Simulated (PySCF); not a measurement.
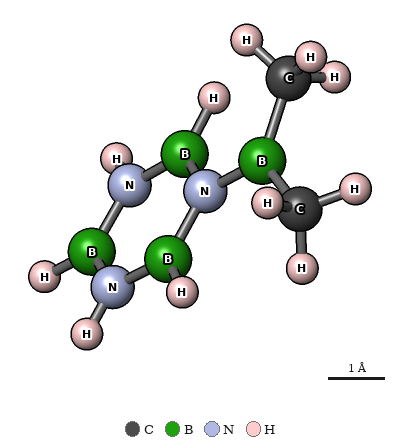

Figure 1. The structure (ball-and-stick view, seen at a tilt).

## Core-level calculation, with input and output: C$_{2}$H$_{11}$B$_{4}$N$_{3}$

- system: C$_{2}$H$_{11}$B$_{4}$N$_{3}$, SMILES CB(C)N1BNBNB1
- method: delta-SCF UKS SCAN, pcX-2 on the ionised atom, pcseg-1 elsewhere, spin-free X2C (PySCF 2.14.0)

It belongs to a series of runs on one base structure; here: H on N replaced by BMe2. Figures and captions count atoms from 1; the log counts them from 0 in places.

### The input
```
{"job": {"kind": "xps"}, "charge": 0, "multiplicity": 1}
C     -2.282366    -1.064110    -0.491132
B     -1.310024     0.170466    -0.338252
C     -1.938334     1.614667    -0.450587
N      0.118209    -0.015482    -0.100583
B      0.749306    -1.297794    -0.332182
N      2.145800    -1.446185    -0.100047
B      2.971356    -0.387153     0.377114
N      2.327129     0.861916     0.613192
B      0.940053     1.076638     0.377317
H     -1.978394    -1.969423     0.051902
H     -3.310869    -0.796908    -0.202562
H     -2.328804    -1.336607    -1.562180
H     -2.858615     1.605402    -1.054720
H     -2.242699     1.936312     0.563277
H     -1.260600     2.389539    -0.834464
H      0.122835    -2.243678    -0.742101
H      2.565587    -2.347351    -0.286175
H      4.154598    -0.539751     0.571569
H      2.877020     1.638164     0.956813
H      0.471715     2.164842     0.605025
```

The first line tells a small driver script what to run in PySCF; the rest is the geometry in Å.

Run on 1 CPU thread, shared host.

Launched with:
```bash
OMP_NUM_THREADS=1 python <driver script> task.json out
```

### The program's output
```
ground state, core basis on atom 0 (C), 212 functions
  cycle   1  E = -346.53847782  |g| = 7.93e-01
  cycle   2  E = -346.38230381  |g| = 1.11e+00
  cycle   3  E = -346.68808074  |g| = 1.21e-01
  cycle   4  E = -346.69131963  |g| = 4.53e-02
  cycle   5  E = -346.69179323  |g| = 1.14e-02
  cycle   6  E = -346.69181294  |g| = 7.23e-03
  cycle   7  E = -346.69182682  |g| = 1.87e-03
  cycle   8  E = -346.69182728  |g| = 6.27e-04
  cycle   9  E = -346.69182694  |g| = 7.15e-05
  E(ground) = -346.71404490 Eh
hole in C 1s of atom 0
  cycle   1  E = -335.48448664  |g| = 1.50e+00
[... 9 cycles left out ...]
  E(ion) = -336.06813085 Eh   <S^2> = 0.7664   hole on atom = 1.000   binding energy = 289.690 eV
ground state, core basis on atom 1 (B), 212 functions
[... 6 cycles left out ...]
  E(ground) = -346.71094857 Eh
hole in B 1s of atom 1
[... 12 cycles left out ...]
  E(ion) = -339.52561045 Eh   <S^2> = 0.7930   hole on atom = 1.000   binding energy = 195.523 eV
ground state, core basis on atom 3 (N), 212 functions
[... 5 cycles left out ...]
  E(ground) = -346.72556495 Eh
hole in N 1s of atom 3
[... 10 cycles left out ...]
  E(ion) = -331.87650895 Eh   <S^2> = 0.7654   hole on atom = 1.000   binding energy = 404.063 eV
ground state, core basis on atom 4 (B), 212 functions
[... 6 cycles left out ...]
  E(ground) = -346.71131968 Eh
hole in B 1s of atom 4
[... 13 cycles left out ...]
  E(ion) = -339.51939500 Eh   <S^2> = 0.8097   hole on atom = 1.000   binding energy = 195.702 eV
ground state, core basis on atom 5 (N), 212 functions
[... 5 cycles left out ...]
  E(ground) = -346.72565137 Eh
hole in N 1s of atom 5
[... 11 cycles left out ...]
  E(ion) = -331.85463442 Eh   <S^2> = 0.7643   hole on atom = 1.000   binding energy = 404.661 eV
ground state, core basis on atom 6 (B), 212 functions
[... 6 cycles left out ...]
  E(ground) = -346.71121298 Eh
hole in B 1s of atom 6
[... 3 cycles left out ...]
  cycle   4  E = -339.46071449  |g| = 2.44e-01
  cycle   5  E = -339.48186046  |g| = 1.43e-01
  cycle   6  E = -339.49088911  |g| = 3.51e-02
  cycle   7  E = -339.49158587  |g| = 1.29e-02
  cycle   8  E = -339.49171040  |g| = 9.99e-03
  cycle   9  E = -339.49178878  |g| = 4.99e-03
  cycle  10  E = -339.49182622  |g| = 3.13e-03
  cycle  11  E = -339.49183498  |g| = 2.43e-03
  cycle  12  E = -339.49183795  |g| = 1.06e-03
  cycle  13  E = -339.49183857  |g| = 3.31e-04
  E(ion) = -339.51439682 Eh   <S^2> = 0.8081   hole on atom = 1.000   binding energy = 195.835 eV
```

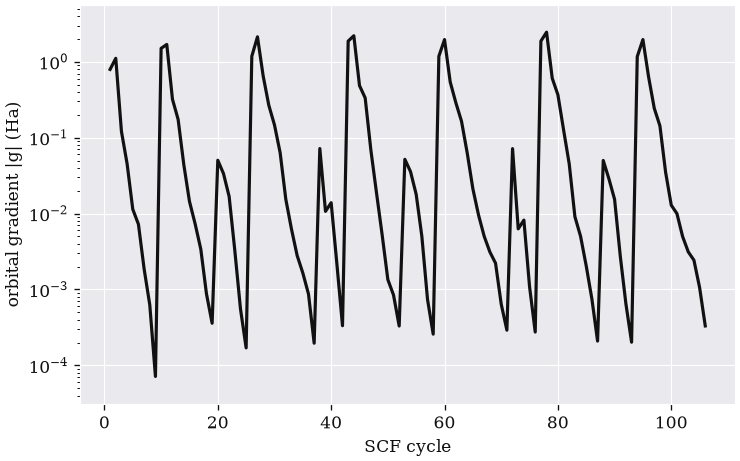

Figure 2. Convergence of the self-consistent field: orbital gradient |g| against the SCF cycle. All cycles printed in the log are drawn one after another.

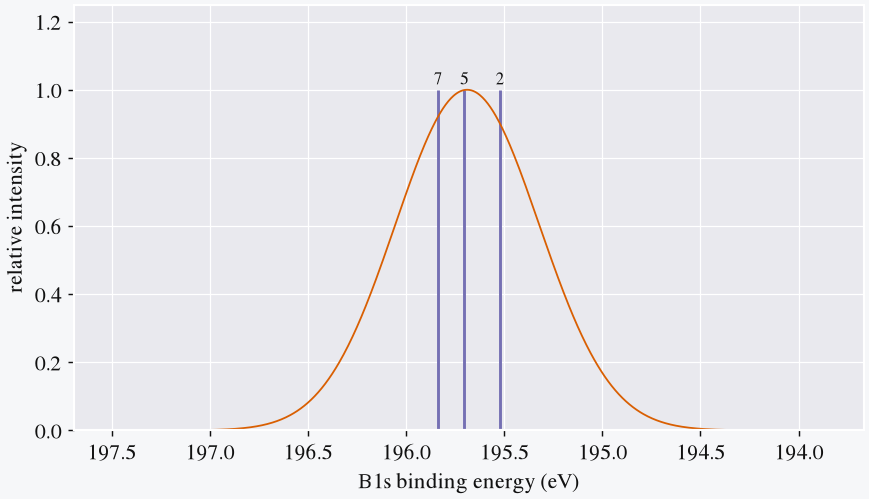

Figure 3. B1s binding energies by ΔSCF of the atoms computed, labelled by atom number, with a Gaussian envelope of 0.8 eV full width. They run from 195.52 eV (atom 2) to 195.84 eV (atom 7).

### Key numbers

- outcome: converged
- wall time: 5.1 min
- peak memory: 0.81 GiB

Hardware used: one thread of Intel Xeon at 2.5 GHz. The machine was shared with other jobs.
